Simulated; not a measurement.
# Nudged elastic band of C2H7NOSi

System: C2H7NOSi.
Method: RKS BLYP/6-31G*.

One setting was made poor on purpose. It belongs to a series of runs on one base structure; here: band between the two ends. Figures and captions count atoms from 1; the log counts them from 0 in places.

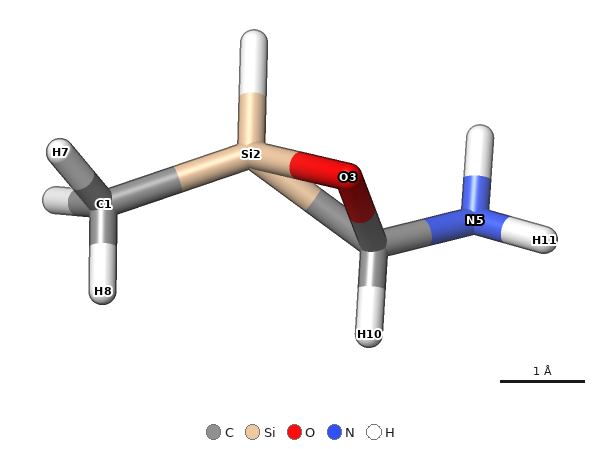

The starting structure (stick view, seen at a tilt; atoms are numbered from 1 in the order of the input). Bond lengths as drawn: C–H 1.10 Å, C–N 1.42 Å, C–O 1.60 Å, C–Si 1.85 to 1.89 Å, H–N 1.02 to 1.03 Å, H–Si 1.50 Å and O–Si 1.69 Å.

### The input
```yaml
crystal:
  periodic: [false, false, false]
  atoms:
    - { symbol: C, position_ang: [-1.385484, 0.955947, 1.404918] }
    - { symbol: Si, position_ang: [0.186887, 0.403258, 0.52105] }
    - { symbol: O, position_ang: [0.650456, -1.221208, 0.549007] }
    - { symbol: C, position_ang: [0.24614, -0.745013, -0.921992] }
    - { symbol: "N", position_ang: [1.244286, -0.78821, -1.925635] }
    - { symbol: H, position_ang: [-1.663226, 1.981212, 1.105011] }
    - { symbol: H, position_ang: [-1.240426, 0.955876, 2.49955] }
    - { symbol: H, position_ang: [-2.225694, 0.282622, 1.172214] }
    - { symbol: H, position_ang: [1.282491, 1.419537, 0.656896] }
    - { symbol: H, position_ang: [-0.64258, -1.318932, -1.213802] }
    - { symbol: H, position_ang: [1.553149, -1.74924, -2.124263] }
    - { symbol: H, position_ang: [2.071102, -0.23105, -1.689055] }
basis:
  gaussian: { orbitals: "6-31G*" }
hamiltonian:
  xc: blyp
neb:
  order_check: false
  images: 2
  f_tol: 0.05
  max_iterations: 60
  climbing: false
  final_atoms:
    - { symbol: C, position_ang: [-1.24574957, 0.95030179, 0.91775158] }
    - { symbol: Si, position_ang: [0.26013751, -0.16060978, 0.60404865] }
    - { symbol: O, position_ang: [0.24084174, -1.5965117, 1.49996603] }
    - { symbol: C, position_ang: [0.2086233, -0.7050781, -1.19910089] }
    - { symbol: "N", position_ang: [1.1028764, -0.24364098, -2.04171271] }
    - { symbol: H, position_ang: [-1.12219465, 1.93383784, 0.42974637] }
    - { symbol: H, position_ang: [-1.37489669, 1.12689635, 1.99943801] }
    - { symbol: H, position_ang: [-2.17263909, 0.49508019, 0.53143274] }
    - { symbol: H, position_ang: [1.49970732, 0.5468823, 1.10410294] }
    - { symbol: H, position_ang: [-0.31073257, -2.27932621, 1.06425861] }
    - { symbol: H, position_ang: [1.10506487, -0.54114029, -3.03157351] }
    - { symbol: H, position_ang: [1.88606244, 0.4181076, -1.84445881] }
  initial_path:
    images:
      - { positions_ang: [[-1.385484, 0.955947, 1.404918], [0.186887, 0.403258, 0.52105], [0.650456, -1.221208, 0.549007], [0.24614, -0.745013, -0.921992], [1.244286, -0.78821, -1.925635], [-1.663226, 1.981212, 1.105011], [-1.240426, 0.955876, 2.49955], [-2.225694, 0.282622, 1.172214], [1.282491, 1.419537, 0.656896], [-0.64258, -1.318932, -1.213802], [1.553149, -1.74924, -2.124263], [2.071102, -0.23105, -1.689055]] }
      - { positions_ang: [[-1.36787525, 0.9088886, 1.34343503], [0.1553803, 0.54765061, 0.43577781], [0.57299372, -1.05210243, 0.38273415], [0.23738822, -0.65706006, -0.96802244], [1.24241893, -0.71017954, -1.96859063], [-1.67712002, 1.99924144, 1.21051921], [-1.26915994, 0.76206716, 2.41033359], [-2.20791575, 0.34403124, 0.98506105], [1.33576606, 1.42666391, 0.7179276], [-0.42178201, -1.50635547, -0.67519402], [1.34984953, -1.64285407, -2.29901201], [2.12715721, -0.47519239, -1.54107033]] }
      - { positions_ang: [[-1.3212971, 0.90700687, 1.18104623], [0.17979714, 0.35969468, 0.46344402], [0.43645563, -1.17720367, 0.69972049], [0.22488265, -0.64374842, -1.06039208], [1.1952824, -0.52865653, -2.0072832], [-1.49677624, 1.98345006, 0.985431], [-1.31398351, 0.81907394, 2.24362959], [-2.19023078, 0.41485063, 0.7714673], [1.4081715, 1.13577901, 0.86699658], [-0.3111662, -1.82648688, 0.08415951], [1.20048815, -1.24015417, -2.60144884], [2.06547735, -0.25880652, -1.5928716]] }
      - { positions_ang: [[-1.24574957, 0.95030179, 0.91775158], [0.26013751, -0.16060978, 0.60404865], [0.24084174, -1.5965117, 1.49996603], [0.2086233, -0.7050781, -1.19910089], [1.1028764, -0.24364098, -2.04171271], [-1.12219465, 1.93383784, 0.42974637], [-1.37489669, 1.12689635, 1.99943801], [-2.17263909, 0.49508019, 0.53143274], [1.49970732, 0.5468823, 1.10410294], [-0.31073257, -2.27932621, 1.06425861], [1.10506487, -0.54114029, -3.03157351], [1.88606244, 0.4181076, -1.84445881]] }
```

Run on 2 threads of Arm Neoverse V2, 24 GiB of memory available, shared host.

Command:
```bash
dft run input.yaml --threads 2 --pin off --max-ram 3072MiB --backend cpu --events-out ev --progress --plain --runs-dir out
```

### The program's output
```
Engine: dft, aarch64-unknown-linux-gnu
Functional definition: BLYP
  parameter beta = 0.0042
  parameter a = 0.04918
  parameter b = 0.132
  parameter c = 0.2533
  parameter d = 0.349
  exchange = b88_x(beta = beta)
  correlation = lyp_c(a = a, b = b, c = c, d = d)
1163 factors; their error is unknown
mean field evaluation 1: about -13584.6414 eV, gradient 8.4e1 eV
mean field evaluation 2: about -13530.3204 eV, gradient 1.7e2 eV
mean field evaluation 4: about -13599.3110 eV, gradient 1.3e1 eV
mean field evaluation 8: about -13599.6599 eV, gradient 2.5e-1 eV
mean field evaluation 16: about -13599.5713 eV, gradient 4.5e-4 eV
mean field -13599.57132229 eV, -499.7750279737 hartree, gradient 2.8e-5 eV, S^2 0.000000; 0 other end points of the search recorded, 0 dependent functions left out
the calculation of the forces begins
reference -13599.57162390 eV, -499.7750390577 hartree; 24, 24 occupied and 69, 69 virtual orbitals, 1163 factors
1163 factors; their error is unknown
mean field evaluation 32: about -13598.9298 eV, gradient 1.4e-3 eV
mean field -13598.92979897 eV, -499.7514524266 hartree, gradient 1.2e-5 eV, S^2 0.000000; 0 other end points of the search recorded, 0 dependent functions left out
[... from here on the field's lines of each further geometry are left out, up to the last ...]
NEB iter   1: max|band force component| = 8.369e0 eV/Å  barrier→ = 3.8271 eV  barrier← = 3.1855 eV  Δτ_max = 0.2000 Å  (116 SCF iters)
NEB iter   2: max|band force component| = 5.051e0 eV/Å  barrier→ = 2.1692 eV  barrier← = 1.5276 eV  Δτ_max = 0.2000 Å  (75 SCF iters)
NEB iter   3: max|band force component| = 4.357e0 eV/Å  barrier→ = 1.3181 eV  barrier← = 0.6766 eV  Δτ_max = 0.1970 Å  (68 SCF iters)
NEB iter   4: max|band force component| = 1.318e0 eV/Å  barrier→ = 0.9359 eV  barrier← = 0.2944 eV  Δτ_max = 0.1339 Å  (67 SCF iters)
NEB iter   5: max|band force component| = 1.653e0 eV/Å  barrier→ = 0.8491 eV  barrier← = 0.2076 eV  Δτ_max = 0.0673 Å  (60 SCF iters)
NEB iter   6: max|band force component| = 1.365e0 eV/Å  barrier→ = 0.8429 eV  barrier← = 0.2014 eV  Δτ_max = 0.0662 Å  (62 SCF iters)
NEB iter   7: max|band force component| = 7.943e-1 eV/Å  barrier→ = 0.8230 eV  barrier← = 0.1815 eV  Δτ_max = 0.1342 Å  (60 SCF iters)
NEB iter   8: max|band force component| = 5.456e-1 eV/Å  barrier→ = 0.8081 eV  barrier← = 0.1666 eV  Δτ_max = 0.1342 Å  (69 SCF iters)
NEB iter   9: max|band force component| = 3.326e-1 eV/Å  barrier→ = 0.8008 eV  barrier← = 0.1593 eV  Δτ_max = 0.1121 Å  (62 SCF iters)
NEB iter  10: max|band force component| = 2.447e-1 eV/Å  barrier→ = 0.8045 eV  barrier← = 0.1629 eV  Δτ_max = 0.1338 Å  (62 SCF iters)
NEB iter  11: max|band force component| = 1.802e-1 eV/Å  barrier→ = 0.8118 eV  barrier← = 0.1703 eV  Δτ_max = 0.1340 Å  (61 SCF iters)
NEB iter  12: max|band force component| = 2.979e-1 eV/Å  barrier→ = 0.8185 eV  barrier← = 0.1769 eV  Δτ_max = 0.0672 Å  (61 SCF iters)
NEB iter  13: max|band force component| = 1.669e-1 eV/Å  barrier→ = 0.8154 eV  barrier← = 0.1738 eV  Δτ_max = 0.0671 Å  (63 SCF iters)
NEB iter  14: max|band force component| = 2.399e-1 eV/Å  barrier→ = 0.8129 eV  barrier← = 0.1714 eV  Δτ_max = 0.0336 Å  (63 SCF iters)
NEB iter  15: max|band force component| = 2.204e-1 eV/Å  barrier→ = 0.8066 eV  barrier← = 0.1651 eV  Δτ_max = 0.0336 Å  (63 SCF iters)
NEB iter  16: max|band force component| = 2.337e-1 eV/Å  barrier→ = 0.8026 eV  barrier← = 0.1610 eV  Δτ_max = 0.0168 Å  (64 SCF iters)
NEB iter  17: max|band force component| = 1.688e-1 eV/Å  barrier→ = 0.8010 eV  barrier← = 0.1595 eV  Δτ_max = 0.0168 Å  (65 SCF iters)
NEB iter  18: max|band force component| = 6.367e-2 eV/Å  barrier→ = 0.7984 eV  barrier← = 0.1568 eV  Δτ_max = 0.0336 Å  (65 SCF iters)
NEB iter  19: max|band force component| = 7.422e-2 eV/Å  barrier→ = 0.7936 eV  barrier← = 0.1521 eV  Δτ_max = 0.0168 Å  (64 SCF iters)
NEB iter  20: max|band force component| = 7.352e-2 eV/Å  barrier→ = 0.7918 eV  barrier← = 0.1502 eV  Δτ_max = 0.0168 Å  (64 SCF iters)
NEB iter  21: max|band force component| = 7.469e-2 eV/Å  barrier→ = 0.7891 eV  barrier← = 0.1476 eV  Δτ_max = 0.0168 Å  (66 SCF iters)
NEB iter  22: max|band force component| = 7.938e-2 eV/Å  barrier→ = 0.7861 eV  barrier← = 0.1446 eV  Δτ_max = 0.0168 Å  (64 SCF iters)
NEB iter  23: max|band force component| = 8.363e-2 eV/Å  barrier→ = 0.7834 eV  barrier← = 0.1419 eV  Δτ_max = 0.0168 Å  (64 SCF iters)
NEB iter  24: max|band force component| = 8.991e-2 eV/Å  barrier→ = 0.7805 eV  barrier← = 0.1389 eV  Δτ_max = 0.0168 Å  (65 SCF iters)
NEB iter  25: max|band force component| = 9.646e-2 eV/Å  barrier→ = 0.7776 eV  barrier← = 0.1361 eV  Δτ_max = 0.0336 Å  (64 SCF iters)
NEB iter  26: max|band force component| = 1.101e-1 eV/Å  barrier→ = 0.7722 eV  barrier← = 0.1307 eV  Δτ_max = 0.0672 Å  (63 SCF iters)
NEB iter  27: max|band force component| = 1.342e-1 eV/Å  barrier→ = 0.7615 eV  barrier← = 0.1200 eV  Δτ_max = 0.1343 Å  (62 SCF iters)
NEB iter  28: max|band force component| = 1.796e-1 eV/Å  barrier→ = 0.7407 eV  barrier← = 0.0991 eV  Δτ_max = 0.1342 Å  (59 SCF iters)
NEB iter  29: max|band force component| = 2.002e-1 eV/Å  barrier→ = 0.7220 eV  barrier← = 0.0804 eV  Δτ_max = 0.1341 Å  (62 SCF iters)
NEB iter  30: max|band force component| = 1.903e-1 eV/Å  barrier→ = 0.7020 eV  barrier← = 0.0605 eV  Δτ_max = 0.1340 Å  (62 SCF iters)
NEB iter  31: max|band force component| = 6.149e-1 eV/Å  barrier→ = 0.7290 eV  barrier← = 0.0874 eV  Δτ_max = 0.0673 Å  (61 SCF iters)
NEB iter  32: max|band force component| = 1.622e-1 eV/Å  barrier→ = 0.6737 eV  barrier← = 0.0322 eV  Δτ_max = 0.1339 Å  (61 SCF iters)
NEB iter  33: max|band force component| = 1.136e-1 eV/Å  barrier→ = 0.6607 eV  barrier← = 0.0192 eV  Δτ_max = 0.1342 Å  (61 SCF iters)
NEB iter  34: max|band force component| = 8.688e-2 eV/Å  barrier→ = 0.6512 eV  barrier← = 0.0097 eV  Δτ_max = 0.1338 Å  (62 SCF iters)
NEB iter  35: max|band force component| = 2.757e-1 eV/Å  barrier→ = 0.6501 eV  barrier← = 0.0086 eV  Δτ_max = 0.0479 Å  (60 SCF iters)
NEB iter  36: max|band force component| = 7.825e-2 eV/Å  barrier→ = 0.6427 eV  barrier← = 0.0012 eV  Δτ_max = 0.0099 Å  (64 SCF iters)
NEB iter  37: max|band force component| = 5.249e-2 eV/Å  barrier→ = 0.6423 eV  barrier← = 0.0007 eV  Δτ_max = 0.0263 Å  (66 SCF iters)
NEB iter  38: max|band force component| = 7.314e-2 eV/Å  barrier→ = 0.6427 eV  barrier← = 0.0011 eV  Δτ_max = 0.0132 Å  (65 SCF iters)
the calculation of the forces begins
reference -13599.52941991 eV, -499.7734880897 hartree; 24, 24 occupied and 69, 69 virtual orbitals, 1163 factors
1163 factors; their error is unknown
mean field evaluation 640: about -13584.0259 eV, gradient 8.5e1 eV
mean field -13598.92938100 eV, -499.7514370664 hartree, gradient 1.8e-5 eV, S^2 0.000000; 1 other end points of the search recorded, 0 dependent functions left out
the calculation of the forces begins
reference -13598.92968573 eV, -499.7514482649 hartree; 24, 24 occupied and 69, 69 virtual orbitals, 1163 factors
NEB iter  39: max|band force component| = 3.669e-2 eV/Å  barrier→ = 0.6419 eV  barrier← = 0.0004 eV  Δτ_max = 0.0000 Å  (128 SCF iters)
```

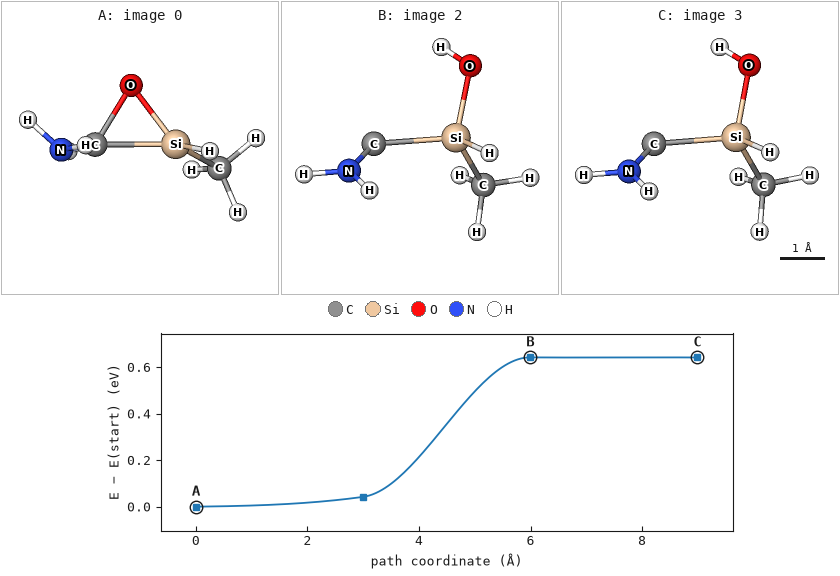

Images of the last band (counted from 0; ball-and-stick, seen at a tilt) above the energy along the path; the line is a cubic interpolation that uses the forces. The highest image is number 2, 0.642 eV above the start and 0.000 eV above the end; the end lies 0.642 eV above the start. The path is 8.99 Å long. The band converged in 39 iterations.

```
Total energy: -13598.92968573 eV, -499.7514482649 hartree
Atom 0 at    -1.303318     0.899836     0.891455 Å, force     0.000800    -0.014031    -0.011751 eV/Å
Atom 1 at     0.350528     0.025737     0.569783 Å, force    -0.010595     0.013744    -0.010301 eV/Å
Atom 2 at     0.735080    -1.138734     1.735031 Å, force     0.012234    -0.005104     0.012100 eV/Å
Atom 3 at     0.198488    -0.916882    -1.056334 Å, force     0.009791    -0.005579     0.018231 eV/Å
Atom 4 at     0.894086    -0.513155    -2.093886 Å, force    -0.036394     0.020714    -0.013270 eV/Å
Atom 5 at    -1.320591     1.336511     1.904774 Å, force     0.005623    -0.002895    -0.005770 eV/Å
Atom 6 at    -2.150632     0.198879     0.804791 Å, force     0.003478     0.014066    -0.001297 eV/Å
Atom 7 at    -1.466532     1.719506     0.168329 Å, force    -0.002542    -0.003252     0.010463 eV/Å
Atom 8 at     1.472057     1.032516     0.698918 Å, force    -0.001295     0.004377     0.002782 eV/Å
Atom 9 at     0.281032    -1.988638     1.557600 Å, force    -0.006825    -0.006144    -0.007043 eV/Å
Atom 10 at     0.841847    -1.012421    -2.997176 Å, force     0.013312    -0.010359     0.002635 eV/Å
Atom 11 at     1.545054     0.301643    -2.149385 Å, force     0.012413    -0.005536     0.003223 eV/Å
Dipole moment:     0.046462     0.143904    -0.611496 e Å
this run last wrote the band of iteration 39 to [file]
```

### The last band as extended XYZ (Å, eV, eV/Å)
```
12
Properties=species:S:1:pos:R:3:forces:R:3 image=0 energy=-13599.57132
C    -1.3855    0.9559    1.4049    0.0001  -0.0043  -0.0018
Si    0.1869    0.4033    0.5211    0.0024   0.0001   0.0052
O     0.6505   -1.2212    0.5490   -0.0100  -0.0012  -0.0069
C     0.2461   -0.7450   -0.9220    0.0005  -0.0054  -0.0010
N     1.2443   -0.7882   -1.9256    0.0092   0.0059   0.0043
H    -1.6632    1.9812    1.1050   -0.0001   0.0032  -0.0048
H    -1.2404    0.9559    2.4996    0.0012  -0.0016  -0.0012
H    -2.2257    0.2826    1.1722    0.0007  -0.0028   0.0003
H     1.2825    1.4195    0.6569    0.0001   0.0020  -0.0025
H    -0.6426   -1.3189   -1.2138    0.0032   0.0023   0.0126
H     1.5531   -1.7492   -2.1243   -0.0079   0.0049  -0.0004
H     2.0711   -0.2311   -1.6891    0.0006  -0.0032  -0.0037
12
Properties=species:S:1:pos:R:3:forces:R:3 image=1 energy=-13599.52911
C    -1.3599    0.9610    1.2715   -0.0057   0.0062   0.0004
Si    0.3288    0.3790    0.6460    0.0089   0.0018   0.0029
O     1.1674   -0.8177    1.3201   -0.0020   0.0103  -0.0051
C     0.2427   -0.8746   -0.7701   -0.0031  -0.0002   0.0060
N     1.0561   -0.8995   -1.8323    0.0001  -0.0029   0.0033
H    -1.2562    1.5308    2.2115   -0.0004   0.0016   0.0092
H    -2.0340    0.1108    1.4690    0.0054  -0.0002   0.0082
H    -1.8403    1.6258    0.5304   -0.0048  -0.0019   0.0125
H     1.0625    1.5963    0.1139   -0.0060   0.0058  -0.0088
H    -0.2565   -1.8306   -0.5775   -0.0131  -0.0031  -0.0395
H     1.3619   -1.7663   -2.2820    0.0132  -0.0119   0.0112
H     1.6045   -0.0702   -2.0667    0.0077  -0.0056  -0.0005
12
Properties=species:S:1:pos:R:3:forces:R:3 image=2 energy=-13598.92938
C    -1.3033    0.8998    0.8915    0.0008  -0.0140  -0.0118
Si    0.3505    0.0257    0.5698   -0.0106   0.0137  -0.0103
O     0.7351   -1.1387    1.7350    0.0122  -0.0051   0.0121
C     0.1985   -0.9169   -1.0563    0.0098  -0.0056   0.0182
N     0.8941   -0.5132   -2.0939   -0.0364   0.0207  -0.0133
H    -1.3206    1.3365    1.9048    0.0056  -0.0029  -0.0058
H    -2.1506    0.1989    0.8048    0.0035   0.0141  -0.0013
H    -1.4665    1.7195    0.1683   -0.0025  -0.0033   0.0105
H     1.4721    1.0325    0.6989   -0.0013   0.0044   0.0028
H     0.2810   -1.9886    1.5576   -0.0068  -0.0061  -0.0070
H     0.8418   -1.0124   -2.9972    0.0133  -0.0104   0.0026
H     1.5451    0.3016   -2.1494    0.0124  -0.0055   0.0032
12
Properties=species:S:1:pos:R:3:forces:R:3 image=3 energy=-13598.92980
C    -1.2457    0.9503    0.9178   -0.0011   0.0040   0.0025
Si    0.2601   -0.1606    0.6040   -0.0031  -0.0109   0.0065
O     0.2408   -1.5965    1.5000    0.0070   0.0105   0.0039
C     0.2086   -0.7051   -1.1991   -0.0041   0.0058   0.0020
N     1.1029   -0.2436   -2.0417    0.0042  -0.0117  -0.0093
H    -1.1222    1.9338    0.4297   -0.0008   0.0014   0.0006
H    -1.3749    1.1269    1.9994    0.0034  -0.0005  -0.0028
H    -2.1726    0.4951    0.5314   -0.0025  -0.0025  -0.0013
H     1.4997    0.5469    1.1041    0.0022   0.0007  -0.0002
H    -0.3107   -2.2793    1.0643   -0.0052  -0.0044  -0.0075
H     1.1051   -0.5411   -3.0316    0.0012   0.0017   0.0047
H     1.8861    0.4181   -1.8445   -0.0012   0.0060   0.0008
```

### Summary

```csv
quantity,value
outcome,converged
"highest image above the start",0.642 eV
"highest image above the end",0.000 eV
wall time,2 min (CPU time 3.8 min)
peak memory,0.14 GiB
```

### Remarks

A deliberately poor setting: few images. Whether the highest image is a saddle point, and of what order, was not checked.
